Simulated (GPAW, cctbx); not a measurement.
## How far are the atoms of AlPt from free atoms?

Question: by how much does bonding change the X-ray structure factors of AlPt, how firmly does DFT give the change, and what does a routine refinement make of it?

The structure was built from the caesium chloride structure type, with a starting volume within about 10 % of a database entry's, and then relaxed; it need not be the stable form. All numbers below are calculated.

**1. Relax the structure**

The density hangs on the geometry, so cell and atoms are relaxed first, with the symmetry held. The cutoff is set higher than for the density because stress converges slowly with plane waves.

Settings: GPAW 26.7.0, PBE, 570 eV, 6×6×6 k-points, Fermi–Dirac width 0.1 eV, BFGS to 0.03 eV/Å.

```text
cell
1.0
     3.112297127    0.000000000    0.000000000
     0.000000000    3.112297127    0.000000000
     0.000000000    0.000000000    3.112297127
Al Pt
1 1
Direct
0.000000000 0.000000000 0.000000000
0.500000000 0.500000000 0.500000000
```

```console
$ OMP_NUM_THREADS=1 gpaw python run.py > gpaw.log
```

```text
BFGS:    0      -11.976449        0.286242
BFGS:    1      -11.979333        0.186920
BFGS:    2      -11.981366        0.005211
cell  3.0940 3.0940 3.0940  90.00 90.00 90.00
volume 29.619 A^3, largest force 0.000 eV/A, largest stress 0.06 GPa
```

After 2 steps the volume has changed by -1.8 % and the energy by -0.005 eV; the largest stress left is 0.06 GPa. It took 43 s on 1 core of Intel(R) Xeon(R) Processor @ 2.80GHz (Skylake/Cascade Lake) (shared host), peak memory 0.16 GiB.

Relaxed structure: Pm-3m (no. 221), a = 3.0940 Å, b = 3.0940 Å, c = 3.0940 Å, α = 90.00°, β = 90.00°, γ = 90.00°.

| atom | mult. | x | y | z |
| --- | --- | --- | --- | --- |
| Pt1 | 1 | 1/2 | 1/2 | 1/2 |
| Al1 | 1 | 0 | 0 | 0 |

**2. The all-electron density**

X-rays see the whole electron density, so the PAW density is rebuilt with its core regions. Subtracting spherical free atoms from the same code cancels the cores and leaves the deformation density Δρ, the part due to bonding.

Settings: PBE, 450 eV, 8×8×8 k-points, Fermi–Dirac width 0.1 eV; primitive cell of 2 atoms.

```console
$ OMP_NUM_THREADS=1 gpaw python run.py > gpaw.log
```

```text
|iter:   1|       0s |  -12.575871 | +0.39 |       |
|iter:   2|       1s |  -12.416880 | -1.82 | -1.08 |
|iter:   3|       2s |  -11.984789 | -1.49 | -1.13 |
...
|iter:   7|       7s |  -11.970324c| -5.50 | -3.47 |
|iter:   8|       8s |  -11.970323c| -7.11 | -4.05c|
|iter:   9|      10s |  -11.970323c| -7.48c| -4.41c|
```

```text
grid (32, 32, 32)  electrons 91.000  moved by bonding 0.433 e
deformation density beyond 0.5 A of the nuclei: max 0.040, min -0.167 e/A^3
atom        x       y       z   Voronoi charge  moment
Pt1    0.5000  0.5000  0.5000     -0.015       0.00
Al2    0.0000  0.0000  0.0000      0.015       0.00
mean inner potential of superposed free atoms 27.002 V
total magnetic moment 0.000 muB
```

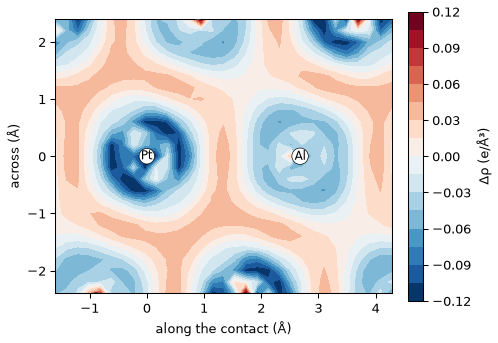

Deformation density in a plane through the shortest contact of the Pt atom at the origin; red gains electrons, blue loses them.

Hardly any net charge crosses the Voronoi midplanes, which need not mean no transfer: free-atom tails already reach into the neighbours' cells. Along the shortest contact from the Pt atom at the map's origin, Pt–Al at 2.68 Å, Δρ is +0.04 e/Å³ at the midpoint: little piles up between the atoms, as is usual in a metallic crystal, which this run finds. At the midpoints of other shortest contacts it is +0.03 (Pt–Pt, 3.09 Å) and 0.00 (Al–Al, 3.09 Å) e/Å³. Point values carry grid noise of about 0.01 e/Å³. The run needed 9 iterations, 19 s.

**3. From the density to structure factors**

The Fourier components of Δρ, added to those of the free atoms, give the static X-ray structure factors; the Mott–Bethe relation turns them into the Fourier components V of the potential that fast electrons feel.

```text
static structure factors of the conventional cell: F in electrons, V (Mott-Bethe) in volts
   h  k  l      d  |F| table  |F| free   |F| DFT   change   |V| free  |V| DFT  change %
   0  1  0  3.0940    59.576    59.505    59.477   -0.028     8.140    8.181      0.5
   0  1  1  2.1878    72.745    72.699    72.446   -0.253    13.556   13.743      1.4
   1  1  1  1.7863    51.972    51.920    51.840   -0.080     6.459    6.499      0.6
   0  2  0  1.5470    64.574    64.481    64.404   -0.076     9.822    9.850      0.3
   0  2  1  1.3837    47.184    47.151    47.138   -0.013     5.288    5.292      0.1
   1  2  1  1.2631    58.978    58.923    58.981    0.058     7.920    7.906     -0.2
   0  2  2  1.0939    54.706    54.692    54.752    0.059     6.723    6.712     -0.2
   1  2  2  1.0313    41.207    41.240    41.238   -0.002     3.911    3.911      0.0
   0  3  0  1.0313    41.207    41.240    41.261    0.021     3.911    3.908     -0.1
   0  3  1  0.9784    51.289    51.285    51.322    0.036     5.883    5.878     -0.1
   1  3  1  0.9329    39.164    39.185    39.196    0.011     3.477    3.475     -0.0
```

The largest X-ray change is -0.25 e on 011, 0.3 % of |F|. For electrons V goes as (Z − F)/g², so a change of F counts against Z − F, which is small at low angle and wherever the atoms' terms cancel: |V| of 011 moves by +1.4 % (13.56 to 13.74 V) against -0.3 % in |F|. The last three rows change by 0.04 e or less, against 0.25 e at the top: the effect is concentrated at low angle. The tabulated Hartree–Fock atoms differ from the free DFT atoms by up to 0.09 e, so the choice of reference atom matters too.

**4. The functional ladder**

The same geometry is run with other functionals, to see whether the bonding signal is larger than the spread between approximations. Free atoms are LDA for LDA and PBE otherwise; meta-GGAs and hybrids keep PBE cores. Any other changed setting is in the row's label.

| run | ΔF 011 (e) | ΔF 111 (e) | ΔF 020 (e) | q(Pt) (e) | moved (e) | time |
| --- | --- | --- | --- | --- | --- | --- |
| PBE | -0.253 | -0.080 | -0.076 | -0.015 | 0.433 | 19 s |
| LDA | -0.250 | -0.086 | -0.085 | -0.027 | 0.426 | 13 s |
| SCAN | -0.287 | -0.095 | -0.098 | -0.063 | 0.483 | 59 s |

At the base's settings ΔF(011) spans -0.287 to -0.250 e, a spread of 15 % of the PBE value; over the three listed reflections the spread is at most 29 %, so the sign holds and the size hangs on the functional. Times are from shared hosts.

**5. Refining ordinary atoms against data with bonding**

Routine crystallography fits spherical atoms. To see the bias, intensities are simulated from tabulated atoms plus the DFT change ΔF, so that bonding alone can misfit (1934 reflections of the full sphere, merged to the counts below, to 0.4 Å, 0.5 % proportional noise plus counting noise, assumed isotropic U as listed, Δρ smeared by the mean U) and refined with cctbx over different ranges.

```csv
range,data,R1,GooF,U Pt1 (true 0.0041),U Al1 (true 0.0078),largest shift (Å),"Δρ max, min (e/Å³)"
all data,74,0.0013,1.09,0.0041,0.0078,0.0000,"0.15, -0.31"
"low resolution, d > 0.84",13,0.0012,1.20,0.0040,0.0076,0.0000,"0.08, -0.09"
"high order, d < 0.75",57,0.0013,1.02,0.0041,0.0078,0.0000,"0.19, -0.31"
"occupancies free, d > 0.7",20,0.0012,1.27,0.0041,0.0076,0.0000,"0.11, -0.09"
```

With all data GooF is 1.09, so at this noise the bonding hardly shows; the top residual peak, near noise level, lies 1.07 Å from Al and 2.02 Å from Al. No U is off by more than 3 s.u. at low resolution. Symmetry fixes every coordinate, so the shifts are zero by construction. With Pt1 held at 1 and the scale free, the other occupancies refine to Al1 0.994(0.005), within three s.u. of full.

**6. Answer**

Bonding moves 0.43 e in the primitive cell of AlPt and changes the structure factors of the conventional cell in the table above by at most 0.25 e (011, 0.3 %). The shortest bond, Pt–Al, has Δρ = +0.04 e/Å³ at its midpoint, with no localised bond charge. At the base's settings ΔF(011) spans -0.287 to -0.250 e, a spread of 15 % of the PBE value; over the three listed reflections the spread is at most 29 %, so the sign holds and the size hangs on the functional. With all data GooF is 1.09, so at this noise the bonding hardly shows. Limits: static density, frozen cores, no spin–orbit coupling.

[Outputs are excerpts: Python notices, other lines and further rows are left out; steps that failed or that the build refused (PBEsol, TPSS) are not shown.]

[Logs are printed without paths, hosts, clocks, repeated set-up lines and the standing remarks that a program may print on its own settings, such as how far it seeks lower states.]
